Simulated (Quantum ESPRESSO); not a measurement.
# FePt (c/a = 1.262): magnetocrystalline anisotropy

Wanted: the anisotropy energy of FePt (c/a = 1.262) and its cost.

Method: PBE; plane waves with PseudoDojo 0.4.1 SR PBE standard potentials, then spin–orbit coupling on the fully relativistic files of the same set, in Quantum ESPRESSO 7.5.

## Step 1: The structure

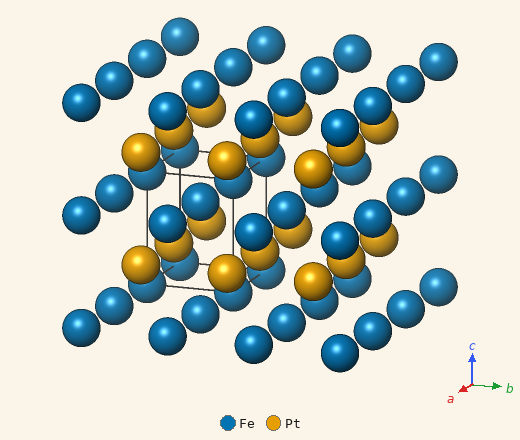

Start, viewed slightly off an axis; iron blue, platinum orange. 3×3×2 cells are drawn. Some periodic images of atoms are drawn too.

Structure file:

```cif
data_structure
_symmetry_space_group_name_H-M 'P 1'
_symmetry_Int_Tables_number 1
_cell_length_a 2.7945
_cell_length_b 2.7945
_cell_length_c 3.5274
_cell_angle_alpha 90.000
_cell_angle_beta 90.000
_cell_angle_gamma 90.000
_cell_volume 27.55
loop_
_atom_site_label
_atom_site_type_symbol
_atom_site_fract_x
_atom_site_fract_y
_atom_site_fract_z
_atom_site_occupancy
Fe1 Fe 0.00000 0.00000 0.00000 1
Pt2 Pt 0.50000 0.50000 0.50000 1
```

The lattice constants were typed from memory of published values and not checked against a source; the cell is strained from them at fixed volume.

## Step 2: Collinear run on scalar-relativistic files

pw.in

```
&CONTROL
  calculation = 'scf'
  prefix = 'pwscf'
  outdir = './tmp'
  pseudo_dir = './pseudo'
  disk_io = 'low'
/
&SYSTEM
  ibrav = 0
  celldm(1) = 8
  nat = 2
  ntyp = 2
  ecutwfc = 76
  nbnd = 26
  occupations = 'smearing'
  smearing = 'fd'
  degauss = 0.00367493
  nspin = 2
  starting_magnetization(1) = 0.175
  starting_magnetization(2) = 0
/
&ELECTRONS
  conv_thr = 4d-11
  electron_maxstep = 150
  mixing_beta = 0.3
/
ATOMIC_SPECIES
Fe     55.8450 Fe.upf
Pt    195.0840 Pt.upf
CELL_PARAMETERS alat
   0.6601132244601    0.0000000000000    0.0000000000000
   0.0000000000000    0.6601132244601    0.0000000000000
   0.0000000000000    0.0000000000000    0.8332156807123
ATOMIC_POSITIONS crystal
Fe      0.0000000000    0.0000000000    0.0000000000
Pt      0.5000000000    0.5000000000    0.5000000000
K_POINTS automatic
10 10 10 0 0 0
```

On the command line:

```sh
$ OMP_NUM_THREADS=1 mpirun -n 4 pw.x -nk 4 -in pw.in > pw.out
```

Log:

```text
Program PWSCF v.7.5 starts

     Message from routine setup:
     using ibrav=0 with symmetry is DISCOURAGED, use correct ibrav instead

     K-points division:     npool     =       4
     Subspace diagonalization in iterative solution of the eigenvalue problem:

     G-vector sticks info
     --------------------
     sticks:   dense  smooth     PW     G-vecs:    dense   smooth      PW
     Sum         673     673    213                16653    16653    2849

     Using Slab Decomposition

     bravais-lattice index     =            0
     lattice parameter (alat)  =       8.0000  a.u.
     unit-cell volume          =     185.8935 (a.u.)^3
     number of atoms/cell      =            2
     number of atomic types    =            2
     number of electrons       =        34.00
     number of Kohn-Sham states=           26
     kinetic-energy cutoff     =      76.0000  Ry
     charge density cutoff     =     304.0000  Ry
     scf convergence threshold =      4.0E-11
     mixing beta               =       0.3000
     number of iterations used =            8  plain     mixing
     Exchange-correlation= PBE
                           (   1   4   3   4   0   0   0)

     celldm(1)=   8.000000  celldm(2)=   0.000000  celldm(3)=   0.000000
     celldm(4)=   0.000000  celldm(5)=   0.000000  celldm(6)=   0.000000

     crystal axes: (cart. coord. in units of alat)
               a(1) = (   0.660113   0.000000   0.000000 )
               a(2) = (   0.000000   0.660113   0.000000 )
               a(3) = (   0.000000   0.000000   0.833216 )

     reciprocal axes: (cart. coord. in units 2 pi/alat)
               b(1) = (  1.514892  0.000000  0.000000 )
               b(2) = (  0.000000  1.514892  0.000000 )
               b(3) = (  0.000000  0.000000  1.200169 )

     PseudoPot. # 1 for Fe read from file:
     Fe.upf
     Pseudo is Norm-conserving + core correction, Zval = 16.0
     Generated using ONCVPSP code by D. R. Hamann
     Using radial grid of 1426 points,  6 beta functions with:
                l(1) =   0
                l(2) =   0
                l(3) =   1
                l(4) =   1
                l(5) =   2
                l(6) =   2

     PseudoPot. # 2 for Pt read from file:
     Pt.upf
     Pseudo is Norm-conserving + core correction, Zval = 18.0
     Generated using ONCVPSP code by D. R. Hamann
     Using radial grid of 1374 points,  8 beta functions with:
                l(1) =   0
                l(2) =   0
                l(3) =   1
                l(4) =   1
                l(5) =   2
                l(6) =   2
                l(7) =   3
                l(8) =   3

     atomic species   valence    mass     pseudopotential
     Fe               16.00    55.84500     Fe( 1.00)
     Pt               18.00   195.08400     Pt( 1.00)

     Starting magnetic structure
     atomic species   magnetization
     Fe              0.175
     Pt              0.000

     16 Sym. Ops., with inversion, found

   Cartesian axes

     site n.     atom                  positions (alat units)
         1        Fe     tau(   1) = (   0.0000000   0.0000000   0.0000000  )
         2        Pt     tau(   2) = (   0.3300566   0.3300566   0.4166078  )

     number of k points=   126  Fermi-Dirac smearing, width (Ry)=  0.0037

     Number of k-points >= 100: set verbosity='high' to print them.

     Dense  grid:    16653 G-vectors     FFT dimensions: (  30,  30,  40)

     Generating pointlists ...
     new r_m :   0.2581 (alat units)  2.0646 (a.u.) for type    1
     new r_m :   0.2581 (alat units)  2.0646 (a.u.) for type    2

     Initial potential from superposition of free atoms

     starting charge      33.9995, renormalised to      34.0000
     Starting wfcs are   20 randomized atomic wfcs +    6 random wfcs

     Self-consistent Calculation

     iteration #  1     ecut=    76.00 Ry     beta= 0.30
     Davidson diagonalization with overlap
     ethr =  1.00E-02,  avg # of iterations =  4.2

     total energy              =    -511.00069489 Ry
     estimated scf accuracy    <       2.24064960 Ry

     total magnetization       =     1.69 Bohr mag/cell
     absolute magnetization    =     1.74 Bohr mag/cell

     iteration #  2     ecut=    76.00 Ry     beta= 0.30
     Davidson diagonalization with overlap
     ethr =  6.59E-03,  avg # of iterations =  1.8

     total energy              =    -511.50059629 Ry
     estimated scf accuracy    <       5.36302614 Ry

     total magnetization       =     2.05 Bohr mag/cell
     absolute magnetization    =     2.12 Bohr mag/cell

     iteration #  3     ecut=    76.00 Ry     beta= 0.30
     Davidson diagonalization with overlap
     ethr =  6.59E-03,  avg # of iterations =  1.1

     total energy              =    -511.86363508 Ry
     estimated scf accuracy    <       0.20817631 Ry

     total magnetization       =     3.29 Bohr mag/cell
     absolute magnetization    =     3.31 Bohr mag/cell

     [... further iterations left out ...]

     iteration # 12     ecut=    76.00 Ry     beta= 0.30
     Davidson diagonalization with overlap
     ethr =  5.80E-10,  avg # of iterations =  1.3

     total energy              =    -511.89288634 Ry
     estimated scf accuracy    <          5.4E-09 Ry

     total magnetization       =     3.46 Bohr mag/cell
     absolute magnetization    =     3.62 Bohr mag/cell

     iteration # 13     ecut=    76.00 Ry     beta= 0.30
     Davidson diagonalization with overlap
     ethr =  1.58E-11,  avg # of iterations =  2.2

     total energy              =    -511.89288634 Ry
     estimated scf accuracy    <          1.1E-09 Ry

     total magnetization       =     3.46 Bohr mag/cell
     absolute magnetization    =     3.62 Bohr mag/cell

     iteration # 14     ecut=    76.00 Ry     beta= 0.30
     Davidson diagonalization with overlap
     ethr =  3.22E-12,  avg # of iterations =  1.6

     total energy              =    -511.89288634 Ry
     estimated scf accuracy    <          7.3E-11 Ry

     total magnetization       =     3.46 Bohr mag/cell
     absolute magnetization    =     3.62 Bohr mag/cell

     iteration # 15     ecut=    76.00 Ry     beta= 0.30
     Davidson diagonalization with overlap
     ethr =  2.15E-13,  avg # of iterations =  2.3

     Magnetic moment per site  (integrated on atomic sphere of radius R)
     atom   1 (R=0.258)  charge= 14.6679  magn=  3.0622
     atom   2 (R=0.258)  charge= 15.6932  magn=  0.4531

     End of self-consistent calculation

     Number of k-points >= 100: set verbosity='high' to print the bands.

     the Fermi energy is    20.8702 ev

!    total energy              =    -511.89288634 Ry
     estimated scf accuracy    <          7.0E-12 Ry
     smearing contrib. (-TS)   =      -0.00084544 Ry
     internal energy E=F+TS    =    -511.89204090 Ry

     The total energy is F=E-TS. E is the sum of the following terms:
     one-electron contribution =    -162.19194778 Ry
     hartree contribution      =     102.68227989 Ry
     xc contribution           =     -83.19351387 Ry
     ewald contribution        =    -369.18885914 Ry

     total magnetization       =     3.46 Bohr mag/cell
     absolute magnetization    =     3.62 Bohr mag/cell

     convergence has been achieved in  15 iterations

=------------------------------------------------------------------------------=
   JOB DONE.
=------------------------------------------------------------------------------=
```

It took 63 s on 4 MPI ranks of Arm Neoverse V1, shared host; peak memory 0.44 GiB; 4.2 min of CPU time.

Spin moment in the atom's sphere by atom:

```tsv
atom	spin moment in the atom's sphere (μB)
Fe1	3.06
Pt2	0.45
```

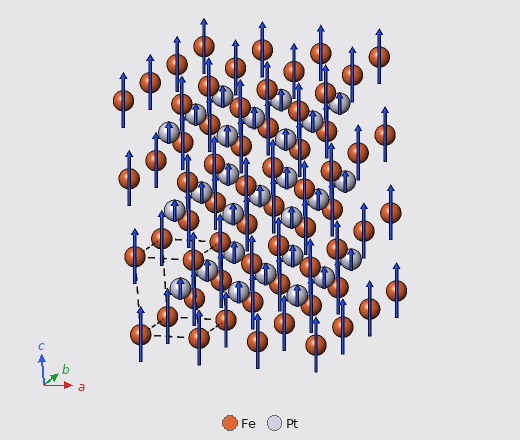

Spin moment in the atom's sphere as arrows, the longest 3.06 μB. Up and down stand for the sign. Arrows give size and sign along the axis of quantisation, drawn up and down the page. Each arrow also spans its atom, so small moments look longer than they are. 3×3×3 cells are drawn. Some periodic images of atoms are drawn too.

Read from the output:

| Property | Result |
| --- | --- |
| smearing term TS | 0.01150 eV |
| magnetization | 3.459 μB |
| absolute magnetization | 3.625 μB |
| final state | ferromagnetic |

## Step 3: One pass along [001] on 10×10×10

Each pass runs in a folder of its own that holds a copy of a collinear save from that input. The collinear spin density is turned to the axis, and its potential is diagonalised once with spin–orbit coupling on fully relativistic PseudoDojo files; the sums over occupied states, with the smearing term, are then compared.

pass.in

```
&CONTROL
  calculation = 'nscf'
  prefix = 'pwscf'
  outdir = './tmp'
  pseudo_dir = './pseudo_fr'
  disk_io = 'nowf'
/
&SYSTEM
  ibrav = 0
  celldm(1) = 8
  nat = 2
  ntyp = 2
  ecutwfc = 76
  nbnd = 48
  occupations = 'smearing'
  smearing = 'fd'
  degauss = 0.00367493
  noncolin = .true.
  lspinorb = .true.
  lforcet = .true.
  starting_magnetization(1) = 0.175
  angle1(1) = 0
  angle2(1) = 0
  starting_magnetization(2) = 0
  angle1(2) = 0
  angle2(2) = 0
/
&ELECTRONS
  conv_thr = 4d-11
  electron_maxstep = 150
  mixing_beta = 0.3
  startingpot = 'file'
  startingwfc = 'random'
  diago_thr_init = 1d-09
  diago_full_acc = .true.
/
ATOMIC_SPECIES
Fe     55.8450 Fe.upf
Pt    195.0840 Pt.upf
CELL_PARAMETERS alat
   0.6601132244601    0.0000000000000    0.0000000000000
   0.0000000000000    0.6601132244601    0.0000000000000
   0.0000000000000    0.0000000000000    0.8332156807123
ATOMIC_POSITIONS crystal
Fe      0.0000000000    0.0000000000    0.0000000000
Pt      0.5000000000    0.5000000000    0.5000000000
K_POINTS automatic
10 10 10 0 0 0
```

On the command line:

```sh
$ OMP_NUM_THREADS=1 mpirun -n 4 pw.x -nk 4 -in pass.in > pass.out
```

Log:

```text
[banner, memory and clock lines left out]
Program PWSCF v.7.5 starts

     Fixed quantization axis for GGA:     0.000000    0.000000    1.000000
     Message from routine setup:
     using ibrav=0 with symmetry is DISCOURAGED, use correct ibrav instead

     bravais-lattice index     =            0
     lattice parameter (alat)  =       8.0000  a.u.
     unit-cell volume          =     185.8935 (a.u.)^3
     number of atoms/cell      =            2
     number of atomic types    =            2
     number of electrons       =        34.00
     number of Kohn-Sham states=           48
     kinetic-energy cutoff     =      76.0000  Ry
     charge density cutoff     =     304.0000  Ry
     Exchange-correlation= PBE
                           (   1   4   3   4   0   0   0)
     Noncollinear calculation with spin-orbit

     [... lines left out ...]
     PseudoPot. # 1 for Fe read from file:
     Fe.upf
     Pseudo is Norm-conserving + core correction, Zval = 16.0

     PseudoPot. # 2 for Pt read from file:
     Pt.upf
     Pseudo is Norm-conserving + core correction, Zval = 18.0

     atomic species   valence    mass     pseudopotential
     Fe               16.00    55.84500     Fe( 1.00)
     Pt               18.00   195.08400     Pt( 1.00)

     16 Sym. Ops., with inversion, found

   Cartesian axes

     site n.     atom                  positions (alat units)
         1        Fe     tau(   1) = (   0.0000000   0.0000000   0.0000000  )
         2        Pt     tau(   2) = (   0.3300566   0.3300566   0.4166078  )

     number of k points=   126  Fermi-Dirac smearing, width (Ry)=  0.0037

     Number of k-points >= 100: set verbosity='high' to print them.

     Dense  grid:    16653 G-vectors     FFT dimensions: (  30,  30,  40)

     Generating pointlists ...
     new r_m :   0.2581 (alat units)  2.0646 (a.u.) for type    1
     new r_m :   0.2581 (alat units)  2.0646 (a.u.) for type    2
     Message from routine read_rhog:
     some spin components not found

 -----------
Spin angles Theta, Phi (degree) =   0.0000  0.0000
 -----------

     The potential is recalculated from file :
     [... lines left out ...]
     Starting wfcs are random

     Band Structure Calculation
     Davidson diagonalization with overlap

     ethr =  1.00E-09,  avg # of iterations = 32.8

     End of band structure calculation

     Number of k-points >= 100: set verbosity='high' to print the bands.

     the Fermi energy is    20.9209 ev
     (compare with:    20.8702 eV, computed in scf)
```

Wall time 94 s (4 MPI ranks); peak memory 0.28 GiB.

## Step 4: One pass along [100] on 10×10×10

Edit pass.in of step 3 so:

```diff
@@ -21,6 +21,6 @@
   starting_magnetization(1) = 0.175
-  angle1(1) = 0
+  angle1(1) = 90
   angle2(1) = 0
   starting_magnetization(2) = 0
-  angle1(2) = 0
+  angle1(2) = 90
   angle2(2) = 0
```

Log:

```text
     [... lines left out ...]
Program PWSCF v.7.5 starts
     [... lines left out ...]
     number of atoms/cell      =            2
     [... lines left out ...]
     number of electrons       =        34.00
     number of Kohn-Sham states=           48
     kinetic-energy cutoff     =      76.0000  Ry
     charge density cutoff     =     304.0000  Ry
     [... lines left out ...]
     Noncollinear calculation with spin-orbit
     [... lines left out ...]
      8 Sym. Ops., with inversion, found
     [... lines left out ...]
     number of k points=   216  Fermi-Dirac smearing, width (Ry)=  0.0037
     [... lines left out ...]
Spin angles Theta, Phi (degree) =  90.0000  0.0000
     [... lines left out ...]
     the Fermi energy is    20.9124 ev
     (compare with:    20.8702 eV, computed in scf)
```

It took 2.6 min on 4 MPI ranks; peak memory 0.28 GiB; 10 min of CPU time.

## Step 5: One pass along [001] on 14×14×14

Edit pass.in of step 4 so:

```diff
@@ -21,6 +21,6 @@
   starting_magnetization(1) = 0.175
-  angle1(1) = 90
+  angle1(1) = 0
   angle2(1) = 0
   starting_magnetization(2) = 0
-  angle1(2) = 90
+  angle1(2) = 0
   angle2(2) = 0
@@ -47,2 +47,2 @@
 K_POINTS automatic
-10 10 10 0 0 0
+14 14 14 0 0 0
```

Log:

```text
     [... lines left out ...]
Program PWSCF v.7.5 starts
     [... lines left out ...]
     number of atoms/cell      =            2
     [... lines left out ...]
     number of electrons       =        34.00
     number of Kohn-Sham states=           48
     kinetic-energy cutoff     =      76.0000  Ry
     charge density cutoff     =     304.0000  Ry
     [... lines left out ...]
     Noncollinear calculation with spin-orbit
     [... lines left out ...]
     16 Sym. Ops., with inversion, found
     [... lines left out ...]
     number of k points=   288  Fermi-Dirac smearing, width (Ry)=  0.0037
     [... lines left out ...]
Spin angles Theta, Phi (degree) =   0.0000  0.0000
     [... lines left out ...]
     the Fermi energy is    20.9110 ev
     (compare with:    20.8702 eV, computed in scf)
```

Elapsed: 3.5 min, on 4 MPI ranks; peak memory 0.29 GiB; 14 min of CPU time.

## Step 6: One pass along [100] on 14×14×14

Edit pass.in of step 5 so:

```diff
@@ -21,6 +21,6 @@
   starting_magnetization(1) = 0.175
-  angle1(1) = 0
+  angle1(1) = 90
   angle2(1) = 0
   starting_magnetization(2) = 0
-  angle1(2) = 0
+  angle1(2) = 90
   angle2(2) = 0
```

Log:

```text
     [... lines left out ...]
Program PWSCF v.7.5 starts
     [... lines left out ...]
     number of atoms/cell      =            2
     [... lines left out ...]
     number of electrons       =        34.00
     number of Kohn-Sham states=           48
     kinetic-energy cutoff     =      76.0000  Ry
     charge density cutoff     =     304.0000  Ry
     [... lines left out ...]
     Noncollinear calculation with spin-orbit
     [... lines left out ...]
      8 Sym. Ops., with inversion, found
     [... lines left out ...]
     number of k points=   512  Fermi-Dirac smearing, width (Ry)=  0.0037
     [... lines left out ...]
Spin angles Theta, Phi (degree) =  90.0000  0.0000
     [... lines left out ...]
     the Fermi energy is    20.9034 ev
     (compare with:    20.8702 eV, computed in scf)
```

Run time: 6.2 min. Hardware: 4 MPI ranks; peak memory 0.29 GiB; 25 min of CPU time.

## Step 7: The smearing term

The sum of energies times occupations is what pw.x prints as eband (for fewer than 100 k points). With Fermi–Dirac smearing the quantity to compare holds −TS as well, computed here from the energies and weights in the run's XML file (meV a cell, from the first axis, mesh 14×14×14):

```tsv
axis	plain sum	−TS	free energy
[001]	0.0000	0.0000	0.0000
[100]	1.4521	-0.2476	1.2045
```

## Step 8: Side by side

A pass yields neither state nor moment: for the force theorem these columns are the collinear run's. Anisotropy, by row:

```tsv
way	mesh	axis	state	energy less the first axis' (meV a primitive cell)	largest spin moment (μB)	CPU time (s)
force theorem	10x10x10	[001]	ferromagnetic	0	3.062	377.2
force theorem	10x10x10	[100]	ferromagnetic	0.8855	3.062	620.3
force theorem	14x14x14	[001]	ferromagnetic	0	3.062	843
force theorem	14x14x14	[100]	ferromagnetic	1.204	3.062	1497
```

## Step 9: Outcome

```json
{
  "state": "ferromagnetic",
  "largest spin moment": "3.06 μB",
  "easy axis of those tried, on this mesh": "[001]",
  "energy along [100] less [001] (force theorem)": "1.20 meV a primitive cell, 7.0 MJ/m³"
}
```

On 14×14×14, leaving out the smearing term would shift a difference by 0.25 meV, against 1.2 meV for the largest. On this mesh the moments prefer [001] among the axes tried. By the force theorem the difference for the second axis goes 0.89 meV on 10×10×10 and 1.2 meV on 14×14×14, so it has not settled with the mesh. Shape anisotropy is not included. The moments were started parallel in the primitive cell; if the crystal orders otherwise, its anisotropy is another. The cutoff lies under the 90 Ry that these files are usually run at.

[Logs and program files are shortened in this print: banners, set-up blocks, solver, clock and traceback lines can be left out without a mark of their own.]

[Logs are printed without paths, hosts, clocks, repeated set-up lines and the standing remarks that a program may print on its own settings, such as how far it seeks lower states.]

[Hosts, paths, dates, database ids (printed as entryN), source tags and the programs' standing remarks are cut or masked in the printed files.]

[Where a cell is said to come from a database of computed structures, the database is the Materials Project.]
